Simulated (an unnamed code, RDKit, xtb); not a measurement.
# C3H8O2SeSi: which of the isomers drawn lies lowest?, part 2 of 2

Which of a sample of isomers of C3H8O2SeSi is the most stable in the gas at 298.15 K, and what are its properties? The sample is small against all isomers, and the most stable one of this formula need not be in it.

xtb, the unnamed code and PySCF; isolated molecules.

## 7. Are they minima? Harmonic frequencies

The lowest few in one piece go on as finalists. In this search the thermal terms come from GFN2-xTB at its own nearest minimum. The first, c829a:

File start.xyz:

```xyz
15
c829a
C     -2.090363     1.317755     1.445877
C     -0.426362    -1.360529    -0.828258
C     -0.172245    -2.471541     0.178493
O      0.596480     0.960544     2.129278
O     -0.146830    -0.101436    -0.274265
Se    -1.014827    -1.975401     1.894892
Si    -0.620316     0.202453     1.303334
H     -2.415682     1.396924     2.494119
H     -2.928645     0.933001     0.848024
H     -1.830266     2.327058     1.091466
H      1.424967     0.476160     2.197705
H      0.221088    -1.499971    -1.710683
H     -1.476446    -1.408325    -1.173216
H     -0.610769    -3.424122    -0.149921
H      0.903628    -2.618113     0.352548
```

Launch:

```sh
xtb start.xyz --gfn 2 --ohess tight
```

The log of the run, shortened:

```text
* xtb version 6.7.1
[...]
          :  # basis functions                  48          :
[...]
          :  # electrons                        42          :
[...]
          :  Hamiltonian                  GFN2-xTB          :
[...]
          :  net charge                          0          :
          :  unpaired electrons                  0          :
[...]
   *** convergence criteria satisfied after 14 iterations ***
[...]
   *** GEOMETRY OPTIMIZATION CONVERGED AFTER 13 ITERATIONS ***
[...]
   *** convergence criteria satisfied after 3 iterations ***
[...]
         ::                     SUMMARY                     ::
         :::::::::::::::::::::::::::::::::::::::::::::::::::::
         :: total energy             -23.651543610217 Eh    ::
         :: gradient norm              0.000166686439 Eh/a0 ::
         :: HOMO-LUMO gap              4.067822044417 eV    ::
         ::.................................................::
         :: SCC energy               -23.858590885693 Eh    ::
         :: -> isotropic ES            0.065639695352 Eh    ::
         :: -> anisotropic ES          0.000471117920 Eh    ::
         :: -> anisotropic XC          0.004130107161 Eh    ::
         :: -> dispersion             -0.011769155001 Eh    ::
         :: repulsion energy           0.207047275475 Eh    ::
         :: add. restraining           0.000000000000 Eh    ::
         :: total charge               0.000000000000 e     ::
         :::::::::::::::::::::::::::::::::::::::::::::::::::::
[...]
        21        2.0000           -0.3632706              -9.8851 (HOMO)
        22                         -0.2137809              -5.8173 (LUMO)
[...]
molecular dipole:
                 x           y           z       tot (Debye)
 q only:        0.345       0.214      -0.396
   full:        0.534       0.297      -0.944       2.858
molecular quadrupole (traceless):
[...]
          | TOTAL ENERGY              -23.651543610218 Eh   |
          | TOTAL ENTHALPY            -23.530226338942 Eh   |
          | TOTAL FREE ENERGY         -23.576582722144 Eh   |
          | GRADIENT NORM               0.000166736950 Eh/α |
[...]
```

## 8. Zero-point energy and free-energy terms

As xtb prints them, at 298.15 K, with its own treatment of low modes:

```
label              SMILES     spin  lowest mode (cm⁻¹)  zero-point (kcal/mol)  G − E (kcal/mol)
c829a  C[Si@]1(O)OCC[Se]1  singlet                  58                   69.4              47.0
c456b  C[Si]1([SeH])OCCO1  singlet                  68                   68.1              45.1
c702a    C[Se][SiH]1OCCO1  singlet                  21                   68.8              46.1
```

## 9. Energies at the top level

Single points at CCSD(T)/def2-SVP + MP2/def2-TZVPP - MP2/def2-SVP on the refined geometries decide the order.

c829a, CCSD(T)/def2-SVP:

File input.yaml:

```yaml
crystal:
  periodic: [false, false, false]
  atoms:
    - {symbol: C, position_ang: [-2.090363, 1.317755, 1.445877]}
    - {symbol: C, position_ang: [-0.426362, -1.360529, -0.828258]}
    - {symbol: C, position_ang: [-0.172245, -2.471541, 0.178493]}
    - {symbol: O, position_ang: [0.596480, 0.960544, 2.129278]}
    - {symbol: O, position_ang: [-0.146830, -0.101436, -0.274265]}
    - {symbol: Se, position_ang: [-1.014827, -1.975401, 1.894892]}
    - {symbol: Si, position_ang: [-0.620316, 0.202453, 1.303334]}
    - {symbol: H, position_ang: [-2.415682, 1.396924, 2.494119]}
    - {symbol: H, position_ang: [-2.928645, 0.933001, 0.848024]}
    - {symbol: H, position_ang: [-1.830266, 2.327058, 1.091466]}
    - {symbol: H, position_ang: [1.424967, 0.476160, 2.197705]}
    - {symbol: H, position_ang: [0.221088, -1.499971, -1.710683]}
    - {symbol: H, position_ang: [-1.476446, -1.408325, -1.173216]}
    - {symbol: H, position_ang: [-0.610769, -3.424122, -0.149921]}
    - {symbol: H, position_ang: [0.903628, -2.618113, 0.352548]}
basis:
  gaussian:
    orbitals: def2-SVP
correlation:
  method: ccsd_t
  frozen_orbitals: {O: 1, Si: 5, H: 0, Se: 9, C: 1}
```

Launch:

```sh
dft run input.yaml --threads 4 --pin off --max-ram 7830MiB --events-out events.jsonl --progress --plain --runs-dir runs
```

The log of the run, shortened:

```text
Warning: RAYON_NUM_THREADS=4 ignored (pool sized by the plan → 4); use --threads N
Functional definition: HF
  name "HF"
[...]
1587 factors; integrals over basis functions are off by at most 1.4e-3 eV
[...]
mean field -80445.00907811 eV, -2956.2995560349 hartree, gradient 6.9e-6 eV, S^2 0.000000; 0 other end points of the search recorded, 0 dependent functions left out
19 core orbitals not correlated: weight in the atoms' cores, before any rotation towards them, 1.000 or more for the frozen orbitals, at most 0.000 for the correlated occupied ones
reference -80445.00907811 eV, -2956.2995560349 hartree; 26, 26 occupied and 115, 115 virtual orbitals, 1587 factors
second order -30.33625953 eV of doubles, -0.00000000 eV of singles
cycle   1  -30.82087921 eV  change   -4.8e-1 eV  update   1.2e-1
[...]
cycle   9  -31.71554979 eV  change   -8.3e-6 eV  update   2.2e-5
perturbative correction -0.91259334 eV, -0.0335371866 hartree
Total energy: -80477.63722124 eV, -2957.4986181789 hartree
```

Run time: 64 s. Hardware: 4 threads of Arm Neoverse V1, shared host; peak memory 1.7 GiB.

## 10. c829a at MP2/def2-TZVPP

Changes to input.yaml since step 9:

```diff
@@ -20,5 +20,5 @@
   gaussian:
-    orbitals: def2-SVP
+    orbitals: def2-TZVPP
 correlation:
-  method: ccsd_t
+  method: mp2
   frozen_orbitals: {O: 1, Si: 5, H: 0, Se: 9, C: 1}
```

Launch:

```sh
dft run input.yaml --threads 4 --pin off --max-ram 7830MiB --events-out events.jsonl --progress --plain --runs-dir runs
```

The log of the run:

```text
Warning: RAYON_NUM_THREADS=4 ignored (pool sized by the plan → 4); use --threads N
[... 2 set-up lines as earlier in the session ...]
  exchange = exact_x
  correlation = 0
2160 factors; integrals over basis functions are off by at most 1.1e-3 eV
mean field evaluation 1: about -80458.8397 eV, gradient 5.1e1 eV
mean field evaluation 2: about -80459.2791 eV, gradient 5.2e1 eV
mean field evaluation 4: about -80464.8180 eV, gradient 5.3e0 eV
mean field evaluation 8: about -80464.9196 eV, gradient 3.1e-1 eV
mean field evaluation 16: about -80464.9201 eV, gradient 2.0e-6 eV
mean field -80464.92008095 eV, -2957.0312718931 hartree, gradient 2.0e-6 eV, S^2 0.000000; 0 other end points of the search recorded, 0 dependent functions left out
19 core orbitals not correlated: weight in the atoms' cores, before any rotation towards them, 1.000 or more for the frozen orbitals, at most 0.000 for the correlated occupied ones
reference -80464.92008095 eV, -2957.0312718931 hartree; 26, 26 occupied and 312, 312 virtual orbitals, 2160 factors
second order -37.47411316 eV of doubles, -0.00000000 eV of singles
Total energy: -80502.39419411 eV, -2958.4084201510 hartree
```

Run time: 16 s. Hardware: 4 threads of Arm Neoverse V1, shared host; peak memory 1.4 GiB.

## 11. c456b at CCSD(T)/def2-SVP

File input.yaml:

```yaml
crystal:
  periodic: [false, false, false]
  atoms:
    - {symbol: C, position_ang: [0.286126, 2.323991, 1.854114]}
    - {symbol: C, position_ang: [-1.283007, -0.504814, -0.504205]}
    - {symbol: C, position_ang: [-2.114258, -0.569018, 0.783862]}
    - {symbol: O, position_ang: [-0.323113, 0.517476, -0.321149]}
    - {symbol: O, position_ang: [-1.243095, -0.277385, 1.862134]}
    - {symbol: Se, position_ang: [1.874206, -0.716747, 1.899769]}
    - {symbol: Si, position_ang: [0.093302, 0.566623, 1.303310]}
    - {symbol: H, position_ang: [-0.617285, 2.896534, 1.595658]}
    - {symbol: H, position_ang: [0.452811, 2.376762, 2.939581]}
    - {symbol: H, position_ang: [1.146512, 2.789333, 1.348862]}
    - {symbol: H, position_ang: [2.843060, 0.337407, 1.558747]}
    - {symbol: H, position_ang: [-1.904628, -0.273434, -1.383115]}
    - {symbol: H, position_ang: [-0.776782, -1.471597, -0.687685]}
    - {symbol: H, position_ang: [-2.932434, 0.174262, 0.756618]}
    - {symbol: H, position_ang: [-2.562852, -1.564314, 0.930261]}
basis:
  gaussian: {orbitals: def2-SVP}
correlation: {method: ccsd_t, frozen_orbitals: {O: 1, Si: 5, H: 0, Se: 9, C: 1}}
```

Launch:

```sh
dft run input.yaml --threads 4 --pin off --max-ram 7830MiB --events-out events.jsonl --progress --plain --runs-dir runs
```

The log of the run, shortened:

```text
Warning: RAYON_NUM_THREADS=4 ignored (pool sized by the plan → 4); use --threads N
[... 2 set-up lines as earlier in the session ...]
[...]
1583 factors; integrals over basis functions are off by at most 1.6e-3 eV
[...]
mean field -80444.58273344 eV, -2956.2838881574 hartree, gradient 6.4e-6 eV, S^2 0.000000; 0 other end points of the search recorded, 0 dependent functions left out
19 core orbitals not correlated: weight in the atoms' cores, before any rotation towards them, 1.000 or more for the frozen orbitals, at most 0.000 for the correlated occupied ones
reference -80444.58273344 eV, -2956.2838881574 hartree; 26, 26 occupied and 115, 115 virtual orbitals, 1583 factors
second order -30.13929662 eV of doubles, -0.00000000 eV of singles
cycle   1  -30.72973514 eV  change   -5.9e-1 eV  update   1.2e-1
[...]
cycle   8  -31.64051221 eV  change    5.6e-5 eV  update   5.5e-5
perturbative correction -0.89669921 eV, -0.0329530881 hartree
Total energy: -80477.11994486 eV, -2957.4796086226 hartree
```

It took 61 s on 4 threads of Arm Neoverse V1, shared host; peak memory 1.7 GiB.

## 12. The ranking

Energies in kcal/mol from c829a; G adds the thermal terms to the CCSD(T)/def2-SVP + MP2/def2-TZVPP - MP2/def2-SVP energy. The columns left of the relaxed level are at the tight-binding geometries.

```
label              SMILES     spin  GFN2-xTB  HF/STO-3G  r2SCAN-D4/def2-SVP  PBE0-D3(BJ)/def2-SVP  HF/def2-SVP  MP2/def2-SVP  CCSD(T)/def2-SVP + MP2/def2-TZVPP - MP2/def2-SVP     G  share at equilibrium     T1
c829a  C[Si@]1(O)OCC[Se]1  singlet       0.0        0.0                 0.0                   0.0          0.0           0.0                                               0.0   0.0               100.0 %  0.010
c456b  C[Si]1([SeH])OCCO1  singlet       3.6       -0.4                14.0                  12.7          9.8          14.4                                              15.6  13.6               < 0.1 %  0.010
c702a    C[Se][SiH]1OCCO1  singlet       0.2       10.4                29.6                  27.2         24.4          28.8                                              29.3  28.4               < 0.1 %  0.011
```

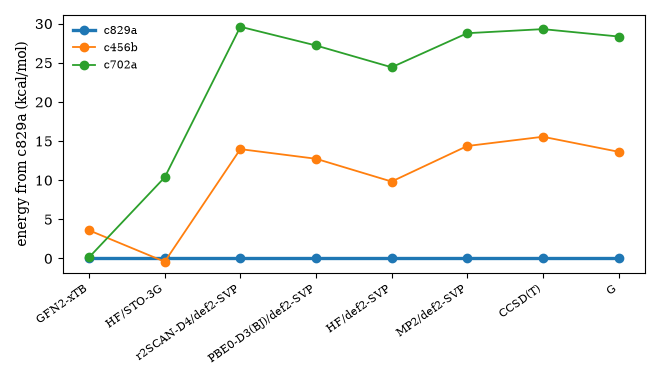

The finalists at each level, measured from c829a.

Lowest found: c829a, `C[Si@]1(O)OCC[Se]1`, a singlet. Bond lengths: C2–C3 1.521 Å, C2–O5 1.404 Å, C3–Se6 1.975 Å, C1–Si7 1.851 Å, O4–Si7 1.655 Å, O5–Si7 1.675 Å, Se6–Si7 2.291 Å, C1–H8 1.100 Å, C1–H9 1.099 Å, C1–H10 1.101 Å, O4–H11 0.962 Å, C2–H12 1.103 Å, C2–H13 1.106 Å, C3–H14 1.099 Å, C3–H15 1.100 Å. Some angles: C2–C3–Se6 108.7°, C3–C2–O5 111.1°, C2–O5–Si7 118.6°, C3–Se6–Si7 86.6°, C1–Si7–O4 105.6°, C1–Si7–O5 114.0°, C1–Si7–Se6 114.6°, O4–Si7–O5 110.2°, O4–Si7–Se6 115.7°, O5–Si7–Se6 96.9°.

```xyz
15

C    -2.0904    1.3178    1.4459
C    -0.4264   -1.3605   -0.8283
C    -0.1722   -2.4715    0.1785
O     0.5965    0.9605    2.1293
O    -0.1468   -0.1014   -0.2743
Se   -1.0148   -1.9754    1.8949
Si   -0.6203    0.2025    1.3033
H    -2.4157    1.3969    2.4941
H    -2.9286    0.9330    0.8480
H    -1.8303    2.3271    1.0915
H     1.4250    0.4762    2.1977
H     0.2211   -1.5000   -1.7107
H    -1.4764   -1.4083   -1.1732
H    -0.6108   -3.4241   -0.1499
H     0.9036   -2.6181    0.3525
```

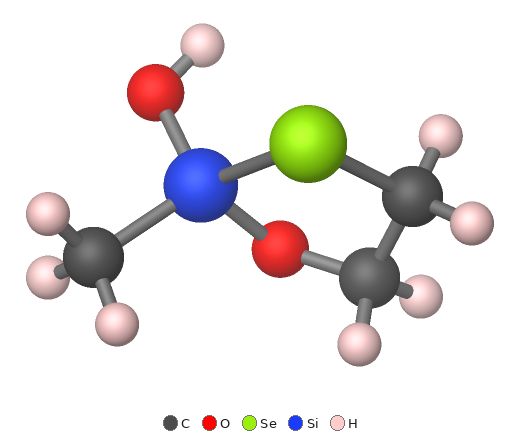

The lowest structure found, seen from a chosen angle (carbon dark grey, oxygen red, selenium green, silicon blue, hydrogen pink).

## 13. Outcome

What follows sums up all 2 parts.

| quantity | value |
| --- | --- |
| lowest structure found | C[Si@]1(O)OCC[Se]1, singlet |
| next finalist | C[Si]1([SeH])OCCO1, singlet, 13.6 kcal/mol higher in G |
| share at equilibrium, among the finalists | 100.0 % |
| funnel | 36 starts, 34 minima at GFN2-xTB, 9 screening runs, 3 relaxed, 3 ranked |

**Reading.** `C[Si@]1(O)OCC[Se]1` comes out lowest. The margin of 13.6 kcal/mol over the next finalist is beyond the usual error of the last level; it says nothing of structures that weren't ranked. r2SCAN-D4/def2-SVP, PBE0-D3(BJ)/def2-SVP, HF/def2-SVP and MP2/def2-SVP already put its bonding pattern lowest among the structures in one piece; GFN2-xTB favours the singlet C[Se][SiH]1OCCO1 (c702b, not a finalist); HF/STO-3G favours the singlet C[Si]1([SeH])OCCO1 (c456a, not a finalist). 2 minima inside the window were never screened. Lowest found is not proven lowest: the search is finite, and each finalist counts with one conformer. Only 12 drawn patterns were tried, so whole families of isomers are missing, and the result ranks this sample alone.
